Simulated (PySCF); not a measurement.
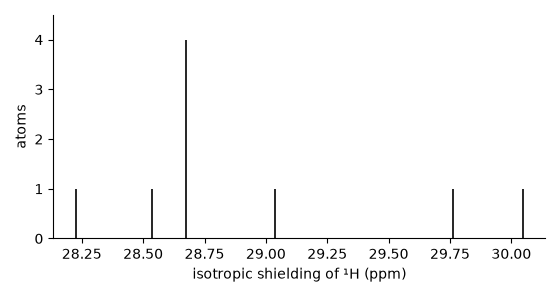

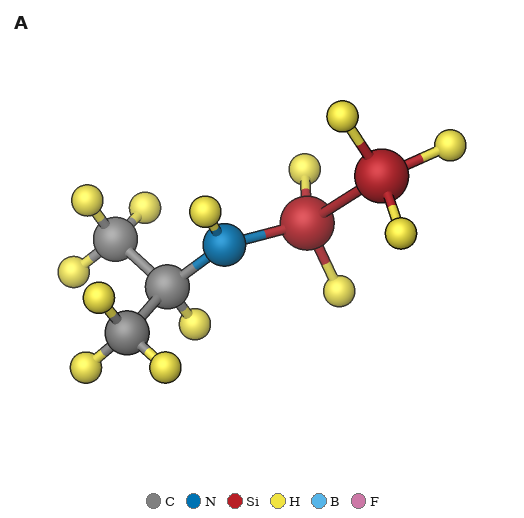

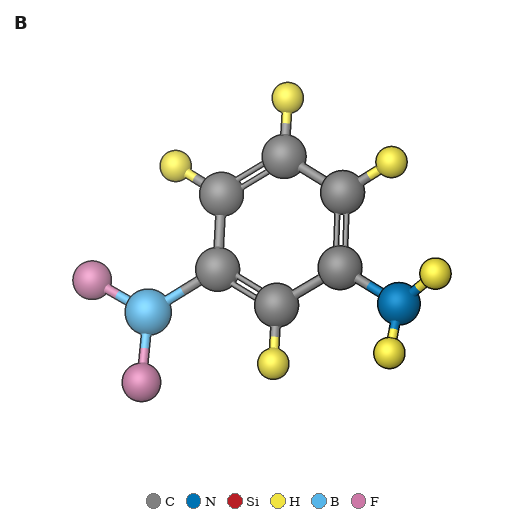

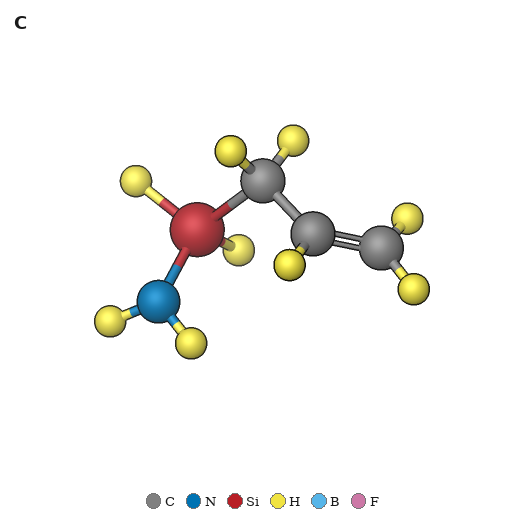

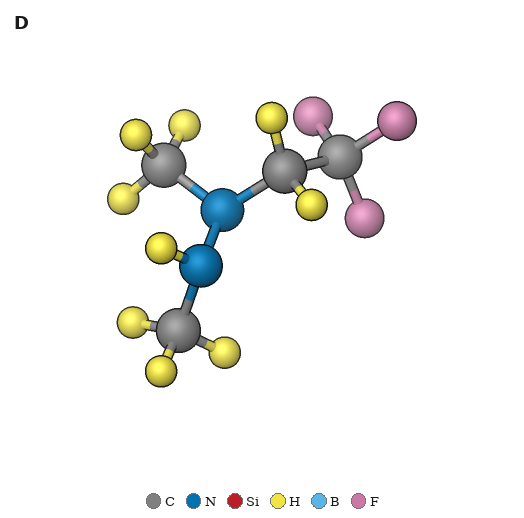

The sticks are computed shieldings of one of the molecules, for one fixed geometry (PBE0-D3(BJ)/def2-SVP) with near-equal lines merged to their mean. Low shielding means a high chemical shift. Method: GIAO B97-2/pcSseg-1 NMR shielding, non-relativistic, gas phase (PySCF 2.14.0).

Match the spectrum to a structure.

D, `CNN(C)CC(F)(F)F`. Its 9 H atoms give lines at 28.22, 28.54, 28.68 (4 atoms), 29.04, 29.76, 30.05 ppm.

Time and hardware: 4 timed runs behind this (B97-2/pcSseg-1 NMR shielding; inputs of 14 to 19 atoms) needed 19 to 55 s of wall time each, on one thread of Arm Neoverse N1. The hosts were shared with other jobs.
